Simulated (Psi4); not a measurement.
SiH2O: property calculation

SiH2O, computed with CASSCF/cc-pVDZ, RHF (Psi4 1.11).

The geometry comes from this level: PBE0-D4/def2-TZVP.

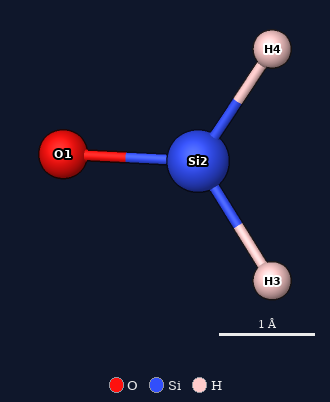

Figure 1. The input geometry (ball-and-stick view, seen at a tilt; atoms are numbered from 1 in the order of the input). Bond lengths as drawn: H–Si 1.49 Å and O–Si 1.52 Å.

**Input file (h2osi.inp)**
```
memory 1600 mb

molecule m {
  0 1
  O     -0.53517044     0.78140175     2.77695254
  Si    -0.01266117     0.01851932     0.06595144
  H      0.83129052    -2.54357136    -0.71091497
  H     -0.28345892     1.74365030    -2.13217799
  units bohr
  symmetry c1
}

set {
  basis               cc-pVDZ
  puream              true
  scf_type            df
  restricted_docc     [7]
  active              [10]
  mcscf_type          df
  mcscf_maxiter       80
  mcscf_r_convergence 0.0001
  mcscf_e_convergence 1e-06
  nat_orbs            true
}

E, wfn = energy('casscf', return_wfn=True)
oeprop(wfn, 'DIPOLE', 'QUADRUPOLE', 'MULLIKEN_CHARGES', 'LOWDIN_CHARGES', title='CASSCF')
print_variables()
```

Launched with:
```bash
psi4 -n 1 h2osi.inp h2osi.out
```

**Log**
```
Psi4 1.11 release

   => Loading Basis Set <=

    Name: CC-PVDZ
    Role: ORBITAL
    Keyword: BASIS

         ---------------------------------------------------------
                                   SCF
                              RHF Reference
                        1 Threads,   1525 MiB Core
         ---------------------------------------------------------

  ==> Geometry <==

    Molecular point group: c1
    Full point group: C1

    Geometry (in Bohr), charge = 0, multiplicity = 1:

       Center              X                  Y                   Z               Mass
    ------------   -----------------  -----------------  -----------------  -----------------
         O           -0.353336043382     0.515886342695     1.833285121588    15.994914619570
         SI           0.169173226618    -0.246996087305    -0.877715978412    27.976926534650
         H            1.013124916618    -2.809086767305    -1.654582388412     1.007825032230
         H           -0.101624523382     1.478134892695    -3.075845408412     1.007825032230

  Running in c1 symmetry.

  Rotational constants: A =      5.51980  B =      0.62280  C =      0.55966 [cm^-1]
  Rotational constants: A = 165479.36415  B =  18671.12838  C =  16778.05153 [MHz]
  Nuclear repulsion =   52.484790023665980

  Charge       = 0
  Multiplicity = 1
  Electrons    = 24
  Nalpha       = 12
  Nbeta        = 12

  ==> Algorithm <==

  SCF Algorithm Type is DF.
  DIIS enabled.
  MOM disabled.
  Fractional occupation disabled.
  Guess Type is SAD.
  Energy threshold   = 1.00e-08
  Density threshold  = 1.00e-08
  Integral threshold = 1.00e-12

  ==> Primary Basis <==

  Basis Set: CC-PVDZ
    Blend: CC-PVDZ
    Number of shells: 20
    Number of basis functions: 42
    Number of Cartesian functions: 44
    Spherical Harmonics?: true
    Max angular momentum: 2

   => Loading Basis Set <=

    Name: (CC-PVDZ AUX)
    Role: JKFIT
    Keyword: DF_BASIS_SCF

  ==> Integral Setup <==

  DFHelper Memory: AOs need 0.004 GiB; user supplied 1.118 GiB.
  SCF_SUBTYPE=INCORE selected. In-core MEM_DF algorithm will be used.
  Using in-core AOs.

  ==> MemDFJK: Density-Fitted J/K Matrices <==

    J tasked:                   Yes
    K tasked:                   Yes
    wK tasked:                   No
    Memory [MiB]:              1144
    Algorithm:                 Core
    Schwarz Cutoff:           1E-12
    Mask sparsity (%):       0.0000
    Fitting Condition:        1E-10

   => Auxiliary Basis Set <=

  Basis Set: (CC-PVDZ AUX)
    Blend: CC-PVDZ-JKFIT
    Number of shells: 78
    Number of basis functions: 228
    Number of Cartesian functions: 261
    Spherical Harmonics?: true
    Max angular momentum: 3

  Minimum eigenvalue in the overlap matrix is 2.4535648277E-02.
  Reciprocal condition number of the overlap matrix is 7.1520208415E-03.
    Using symmetric orthogonalization.

  ==> Pre-Iterations <==

  SCF Guess: Superposition of Atomic Densities via on-the-fly atomic UHF (no occupation information).

   -------------------------
    Irrep   Nso     Nmo
   -------------------------
     A         42      42
   -------------------------
    Total      42      42
   -------------------------

  ==> Iterations <==

                           Total Energy        Delta E     RMS |[F,P]|

   @DF-RHF iter SAD:  -364.09559408168730   -3.64096e+02   0.00000e+00
   @DF-RHF iter   1:  -364.77365375881180   -6.78060e-01   1.35716e-02 DIIS/ADIIS
   @DF-RHF iter   2:  -364.78501582336594   -1.13621e-02   1.40561e-02 DIIS/ADIIS
   @DF-RHF iter   3:  -364.92514076252638   -1.40125e-01   5.72699e-04 DIIS/ADIIS
   @DF-RHF iter   4:  -364.92573310589410   -5.92343e-04   1.31927e-04 DIIS/ADIIS
   @DF-RHF iter   5:  -364.92577372462574   -4.06187e-05   4.66323e-05 DIIS
   @DF-RHF iter   6:  -364.92578329879291   -9.57417e-06   1.69372e-05 DIIS
   @DF-RHF iter   7:  -364.92578462534368   -1.32655e-06   3.21016e-06 DIIS
   @DF-RHF iter   8:  -364.92578465687706   -3.15334e-08   3.76495e-07 DIIS
   @DF-RHF iter   9:  -364.92578465736796   -4.90900e-10   1.20753e-07 DIIS
   @DF-RHF iter  10:  -364.92578465741497   -4.70095e-11   3.57674e-08 DIIS
   @DF-RHF iter  11:  -364.92578465741917   -4.20641e-12   4.53819e-09 DIIS
  Energy and wave function converged.

  ==> Post-Iterations <==

    Orbital Energies [Eh]
    ---------------------

    Doubly Occupied:

       1A    -68.838782     2A    -20.513502     3A     -6.187512
       4A     -4.294493     5A     -4.293081     6A     -4.291134
       7A     -1.249208     8A     -0.701516     9A     -0.549403
      10A     -0.519755    11A     -0.448833    12A     -0.436341

    Virtual:

      13A      0.051939    14A      0.143690    15A      0.182276
      16A      0.267768    17A      0.342858    18A      0.383766
      19A      0.453173    20A      0.494693    21A      0.533098
      22A      0.608913    23A      0.612081    24A      0.635848
      25A      0.831192    26A      1.000658    27A      1.128556
      28A      1.363811    29A      1.367479    30A      1.374126
      31A      1.625579    32A      1.637578    33A      1.653034
      34A      1.897751    35A      2.047500    36A      2.119836
      37A      2.249448    38A      3.025746    39A      3.041705
      40A      3.147911    41A      3.260088    42A      3.559953

    Final Occupation by Irrep:
              A
    DOCC [    12 ]
    NA   [    12 ]
    NB   [    12 ]

  @DF-RHF Final Energy:  -364.92578465741917

   => Energetics <=

    Nuclear Repulsion Energy =             52.4847900236659797
    One-Electron Energy =                -610.1740305046256481
    Two-Electron Energy =                 192.7634558235405962
    Total Energy =                       -364.9257846574191149

Computation Completed

Properties will be evaluated at   0.000000,   0.000000,   0.000000 [a0]

Properties computed using the SCF density matrix

 Multipole Moments:

 ------------------------------------------------------------------------------------
     Multipole            Electronic (a.u.)      Nuclear  (a.u.)        Total (a.u.)
 ------------------------------------------------------------------------------------

 L = 1.  Multiply by 2.5417464519 to convert [e a0] to [Debye]
 Dipole X            :         -0.1564802            0.4532372            0.2967571
 Dipole Y            :          0.2285359           -0.6618064           -0.4332704
 Dipole Z            :          0.8127331           -2.3521705           -1.5394375
 Magnitude           :                                                    1.6265472

 ------------------------------------------------------------------------------------

	total time  =          1 seconds =       0.02 minutes
  Constructing Basis Sets for MCSCF...

   => Loading Basis Set <=

    Name: (CC-PVDZ AUX)
    Role: JKFIT
    Keyword: DF_BASIS_SCF

         ---------------------------------------------------------
                Multi-Configurational Self-Consistent Field
                            (a 'D E T C I' module)

         ---------------------------------------------------------

   ==> Parameters <==

    EX LEVEL       =       10      H0 BLOCKSIZE  =     1000
    VAL EX LEVEL   =        0      H0 GUESS SIZE =     1000
    H0COUPLINGSIZE =        0      H0 COUPLING   =       NO
    MAXITER        =       12      NUM PRINT     =       20
    NUM ROOTS      =        1      ICORE         =        1
    PRINT LVL      =        1      FCI           =      YES
    R CONV         = 1.00e-07      MIXED         =      YES
    E CONV         = 1.00e-06      MIXED4        =      YES
    R4S            =       NO      REPL OTF      =       NO
    DIAG METHOD    =      SEM      FOLLOW ROOT   =        0
    PRECONDITIONER = DAVIDSON      UPDATE        = DAVIDSON
    S              =   0.0000      Ms0           =      YES
    GUESS VECTOR   =  H0BLOCK      OPENTYPE      =     NONE
    COLLAPSE SIZE  =        1      HD AVG        = EVANGELISTI
    MAX NUM VECS   =       13      REF SYM       =     AUTO
    IOPEN        =       NO

    EX ALLOW       =  1  1  1  1  1  1  1  1  1  1
    STATE AVERAGE  =  0(1.00)

   ==> CI Orbital and Space information <==

   ------------------------------------
               Space    Total     A
   ------------------------------------
                 Nso       42    42
                 Nmo       42    42
               Ndocc       12    12
               Nsocc        0     0
   ------------------------------------
               MCSCF Spaces
   ------------------------------------
         Frozen DOCC        0     0
     Restricted DOCC        7     7
              Active       10    10
     Restricted UOCC       25    25
         Frozen UOCC        0     0
   ------------------------------------

   ==> Setting up CI strings <==

    There are 252 alpha and 252 beta strings
    The CI space requires 63504 (6.35E+04) determinants and 1 blocks

   ==> Setting up DF-MCSCF integrals <==

  DFHelper Memory: AOs need 0.004 GiB; user supplied 1.192 GiB.
  SCF_SUBTYPE=INCORE selected. In-core MEM_DF algorithm will be used.
  Using in-core AOs.

  ==> MemDFJK: Density-Fitted J/K Matrices <==

    J tasked:                   Yes
    K tasked:                   Yes
    wK tasked:                   No
    Memory [MiB]:              1220
    Algorithm:                 Core
    Schwarz Cutoff:           1E-12
    Mask sparsity (%):       0.0000
    Fitting Condition:        1E-10

   => Auxiliary Basis Set <=

  Basis Set: (CC-PVDZ AUX)
    Blend: CC-PVDZ-JKFIT
    Number of shells: 78
    Number of basis functions: 228
    Number of Cartesian functions: 261
    Spherical Harmonics?: true
    Max angular momentum: 3

  DFHelper Memory: AOs need 0.004 GiB; user supplied 1.192 GiB.
  SCF_SUBTYPE=INCORE selected. In-core MEM_DF algorithm will be used.
  Using in-core AOs.

   ==> Starting DF-MCSCF iterations <==

           Iter         Total Energy       Delta E   Orb RMS    CI RMS  NCI NORB
   @DF-MCSCF  1:   -364.961406006056   -3.5621e-02  7.74e-03  0.00e+00   12    1  Initial CI
      Warning! Maxstep = 0.57, scaling to 0.50
   @DF-MCSCF  2:   -365.027847855536   -6.6442e-02  6.93e-03  7.62e-06   12    1  TS
   @DF-MCSCF  3:   -365.048220160950   -2.0372e-02  2.87e-03  5.14e-06   10    1  TS
   @DF-MCSCF  4:   -365.053316449873   -5.0963e-03  1.28e-03  2.26e-06   10    1  TS, DIIS
   @DF-MCSCF  5:   -365.054925801549   -1.6094e-03  6.93e-04  4.85e-07   11    1  TS, DIIS
   @DF-MCSCF  6:   -365.056449253758   -1.5235e-03  5.09e-04  3.15e-07   12    1  TS, DIIS
   @DF-MCSCF  7:   -365.056952995281   -5.0374e-04  3.89e-04  2.47e-07   12    1  TS, DIIS
   @DF-MCSCF  8:   -365.057311651284   -3.5866e-04  4.61e-04  1.55e-07   12    1  TS, DIIS
   @DF-MCSCF  9:   -365.057068502438    2.4315e-04  3.47e-04  1.96e-07   12    1  TS, DIIS
   @DF-MCSCF 10:   -365.057339842627   -2.7134e-04  2.64e-04  3.04e-07   12    1  TS, DIIS
   @DF-MCSCF 11:   -365.057783636004   -4.4379e-04  2.14e-04  0.00e+00   12    1  TS, DIIS
   @DF-MCSCF 12:   -365.058031416983   -2.4778e-04  2.31e-04  1.75e-07   12    1  TS, DIIS
   @DF-MCSCF 13:   -365.058158238704   -1.2682e-04  2.35e-04  2.08e-07   11    1  TS, DIIS
   @DF-MCSCF 14:   -365.058146022903    1.2216e-05  2.35e-04  2.31e-07   10    1  TS, DIIS
   @DF-MCSCF 15:   -365.058137970240    8.0527e-06  2.25e-04  1.55e-07   11    1  TS, DIIS
   @DF-MCSCF 16:   -365.058302090347   -1.6412e-04  2.06e-04  1.78e-07   12    1  TS, DIIS
   @DF-MCSCF 17:   -365.058387190790   -8.5100e-05  1.66e-04  9.67e-08   12    1  TS, DIIS
   @DF-MCSCF 18:   -365.058587749829   -2.0056e-04  1.38e-04  0.00e+00   12    1  TS, DIIS
   @DF-MCSCF 19:   -365.058603332742   -1.5583e-05  1.33e-04  5.68e-08   10    1  TS, DIIS
   @DF-MCSCF 20:   -365.058634108459   -3.0776e-05  1.60e-04  5.95e-08   12    1  TS, DIIS
   @DF-MCSCF 21:   -365.058644144949   -1.0036e-05  1.61e-04  9.40e-08   10    1  TS, DIIS
   @DF-MCSCF 22:   -365.058698114269   -5.3969e-05  2.00e-04  1.06e-07   12    1  TS, DIIS
   @DF-MCSCF 23:   -365.058608454537    8.9660e-05  1.24e-04  1.45e-07   12    1  TS, DIIS
   @DF-MCSCF 24:   -365.058589963035    1.8492e-05  6.73e-05  0.00e+00   12    1  TS, DIIS
   @DF-MCSCF 25:   -365.058603504869   -1.3542e-05  4.26e-05  0.00e+00   12    1  TS, DIIS
   @DF-MCSCF 26:   -365.058605891362   -2.3865e-06  3.19e-05  1.66e-08   11    1  TS, DIIS
   @DF-MCSCF 27:   -365.058609014497   -3.1231e-06  2.86e-05  2.28e-08   11    1  TS, DIIS
   @DF-MCSCF 28:   -365.058614566422   -5.5519e-06  2.83e-05  2.14e-08   11    1  TS, DIIS
   @DF-MCSCF 29:   -365.058617764543   -3.1981e-06  2.89e-05  1.08e-08   11    1  TS, DIIS
   @DF-MCSCF 30:   -365.058616775986    9.8856e-07  2.87e-05  1.12e-08   10    1  TS, DIIS

          @DF-MCSCF has converged!

   @DF-MCSCF Final Energy: -365.058616775985911

   Computing CI Natural Orbitals

   ==> Starting CI iterations <==

    H0 Block Eigenvalue = -365.04602616

    Simultaneous Expansion Method (Block Davidson Method)
    Using 1 initial trial vectors

     Iter   Root       Total Energy       Delta E      C RMS

   @CI  0:     0   -365.046026160352   -2.2763E+01   1.9727E-01
   @CI  1:     0   -365.056770385785   -1.0744E-02   7.2716E-02
   @CI  2:     0   -365.058231200373   -1.4608E-03   3.0543E-02
   @CI  3:     0   -365.058572998358   -3.4180E-04   1.1496E-02
   @CI  4:     0   -365.058610603399   -3.7605E-05   4.3622E-03
   @CI  5:     0   -365.058615758952   -5.1556E-06   1.6852E-03
   @CI  6:     0   -365.058616593741   -8.3479E-07   6.8500E-04 c

   ==> Energetics <==

    SCF energy =         -364.925784657419115
    Total MCSCF energy = -365.058616775985911

   ==> MCSCF root 0 information <==

    MCSCF Root 0 energy =  -365.058616593741249

   Active Space Natural occupation numbers:

         A   1.992668         A   1.982278         A   1.969963
         A   1.967514         A   1.949139         A   0.051018
         A   0.034670         A   0.031868         A   0.016430
         A   0.004451

   The 20 most important determinants:

    *   1   -0.966093  (    0,    0)  8AX 9AX 10AX 11AX 12AX
    *   2    0.112517  (    1,    1)  8AX 9AX 10AX 11AX 13AX
    *   3    0.054364  (   22,   22)  8AX 9AX 10AX 12AX 15AX
    *   4   -0.050002  (    1,   22)  8AX 9AX 10AX 11AA 12AB 13AA 15AB
    *   5   -0.050002  (   22,    1)  8AX 9AX 10AX 11AB 12AA 13AB 15AA
    *   6    0.049590  (    8,    8)  8AX 9AX 11AX 12AX 14AX
    *   7    0.048702  (    1,    8)  8AX 9AX 10AA 11AX 12AB 13AA 14AB
    *   8    0.048702  (    8,    1)  8AX 9AX 10AB 11AX 12AA 13AB 14AA
    *   9    0.048270  (   59,   59)  8AX 10AX 11AX 12AX 16AX
    *  10   -0.036950  (    0,   26)  8AX 9AX 10AX 11AA 12AA 13AB 15AB
    *  11   -0.036950  (   26,    0)  8AX 9AX 10AX 11AB 12AB 13AA 15AA
    *  12   -0.032874  (    8,   22)  8AX 9AX 10AB 11AA 12AX 14AA 15AB
    *  13   -0.032874  (   22,    8)  8AX 9AX 10AA 11AB 12AX 14AB 15AA
    *  14    0.030946  (   60,   60)  9AX 10AX 11AX 12AX 16AX
    *  15    0.030314  (    0,   12)  8AX 9AX 10AA 11AX 12AA 13AB 14AB
    *  16    0.030314  (   12,    0)  8AX 9AX 10AB 11AX 12AB 13AA 14AA
    *  17    0.029135  (    9,    9)  8AX 10AX 11AX 12AX 14AX
    *  18    0.028512  (    0,   40)  8AX 9AX 10AA 11AA 12AX 14AB 15AB
    *  19    0.028512  (   40,    0)  8AX 9AX 10AB 11AB 12AX 14AA 15AA
    *  20    0.028380  (    7,    7)  8AX 9AX 10AX 12AX 14AX

Properties will be evaluated at   0.000000,   0.000000,   0.000000 [a0]

Properties computed using the CASSCF density matrix

 Multipole Moments:

 ------------------------------------------------------------------------------------
     Multipole            Electronic (a.u.)      Nuclear  (a.u.)        Total (a.u.)
 ------------------------------------------------------------------------------------

 L = 1.  Multiply by 2.5417464519 to convert [e a0] to [Debye]
 Dipole X            :         -0.2150733            0.4532372            0.2381640
 Dipole Y            :          0.3077278           -0.6618064           -0.3540785
 Dipole Z            :          1.1339052           -2.3521705           -1.2182654
 Magnitude           :                                                    1.2908385

 ------------------------------------------------------------------------------------

Properties will be evaluated at   0.000000,   0.000000,   0.000000 [a0]

Properties computed using the CASSCF density matrix

 Multipole Moments:

 ------------------------------------------------------------------------------------
     Multipole            Electronic (a.u.)      Nuclear  (a.u.)        Total (a.u.)
 ------------------------------------------------------------------------------------

 L = 1.  Multiply by 2.5417464519 to convert [e a0] to [Debye]
 Dipole X            :         -0.2150733            0.4532372            0.2381640
 Dipole Y            :          0.3077278           -0.6618064           -0.3540785
 Dipole Z            :          1.1339052           -2.3521705           -1.2182654
 Magnitude           :                                                    1.2908385

 L = 2.  Multiply by 1.3450342976 to convert [e a0^2] to [Debye ang]
 Quadrupole XX       :        -15.1866163            2.4361946          -12.7504217
 Quadrupole XY       :          5.6486375           -5.0394122            0.6092253
 Quadrupole XZ       :          9.0653185           -8.6246476            0.4406709
 Quadrupole YY       :        -27.5371123           13.0590599          -14.4780523
 Quadrupole YZ       :        -10.9736862           10.7025789           -0.2711073
 Quadrupole ZZ       :        -65.6887979           49.8713373          -15.8174606
 Traceless XX        :         20.9508925          -19.3526693            1.5982232
 Traceless YY        :          8.6003966           -8.7298040           -0.1294075
 Traceless ZZ        :        -29.5512891           28.0824733           -1.4688157

 ------------------------------------------------------------------------------------
  Mulliken Charges: (a.u.)
   Center  Symbol    Alpha    Beta     Spin     Total
       1     O     4.21553  4.21553  0.00000 -0.43106
       2    SI     6.68579  6.68579  0.00000  0.62842
       3     H     0.54742  0.54742  0.00000 -0.09484
       4     H     0.55126  0.55126  0.00000 -0.10252

   Total alpha = 12.00000, Total beta = 12.00000, Total charge =  0.00000

  Lowdin Charges: (a.u.)
   Center  Symbol    Alpha    Beta     Spin     Total
       1     O     4.13815  4.13815  0.00000 -0.27630
       2    SI     6.76923  6.76923  0.00000  0.46155
       3     H     0.54566  0.54566  0.00000 -0.09132
       4     H     0.54696  0.54696  0.00000 -0.09393

  Total alpha = 12.00000, Total beta = 12.00000, Total charge =  0.00000

  Variable Map:
  ----------------------------------------------------------------------------
  "CI CORRELATION ENERGY"        =>      -0.132831936322
  "CI ROOT 0 CORRELATION ENERGY" =>      -0.132831936322
  "CI ROOT 0 TOTAL ENERGY"       =>    -365.058616593741
  "CI TOTAL ENERGY"              =>    -365.058616593741
  "CURRENT CORRELATION ENERGY"   =>      -0.132831936322
  "CURRENT ENERGY"               =>    -365.058616593741
  "CURRENT REFERENCE ENERGY"     =>    -364.925784657419
  "DD SOLVATION ENERGY"          =>       0.000000000000
  "DETCI AVG DVEC NORM"          =>       0.000685003219
  "FCI CORRELATION ENERGY"       =>      -0.132831936322
  "FCI TOTAL ENERGY"             =>    -365.058616593741
  "HF KINETIC ENERGY"            =>     364.881011675273
  "HF POTENTIAL ENERGY"          =>    -729.806796332692
  "HF TOTAL ENERGY"              =>    -364.925784657419
  "HF VIRIAL RATIO"              =>       2.000122705706
  "MCSCF TOTAL ENERGY"           =>    -365.058616593741
  "NUCLEAR REPULSION ENERGY"     =>      52.484790023666
  "ONE-ELECTRON ENERGY"          =>    -610.174030504626
  "PCM POLARIZATION ENERGY"      =>       0.000000000000
  "PE ENERGY"                    =>       0.000000000000
  "SCF ITERATION ENERGY"         =>    -364.925784657419
  "SCF ITERATIONS"               =>      11.000000000000
  "SCF TOTAL ENERGY"             =>    -364.925784657419
  "TWO-ELECTRON ENERGY"          =>     192.763455823541

  Array Variable Map:
  ----------------------------------------------------------------------------
  "CASSCF DIPOLE"                =>       0.238163959672 ... -1.218265355781 1 by 3
  "CASSCF QUADRUPOLE"            =>     -12.750421672781 ... -15.817460625110 1 by 6
  "CURRENT DIPOLE"               =>       0.296757061834 ... -1.539437457698 1 by 3
  "SCF DIPOLE"                   =>       0.296757061834 ... -1.539437457698 1 by 3
  "SCF TOTAL ENERGIES"           =>    -364.095594081687 ... -364.925784657419 1 by 12

    Psi4 run time: 0:00:23.33
```

**Summary**

- outcome: converged
- total energy: −365.058617 hartree
- SCF energy: −364.925785 hartree
- CASSCF energy: −365.058617 hartree
- correlation energy: −0.132832 hartree
- basis functions: 42
- hardware: 1 thread of Intel Xeon (Granite Rapids), 64 GiB of memory available, shared host
- wall time: 24 s
- peak memory: 0.28 GiB

Also noted for this run: active space taken by orbital order; may be a local solution.
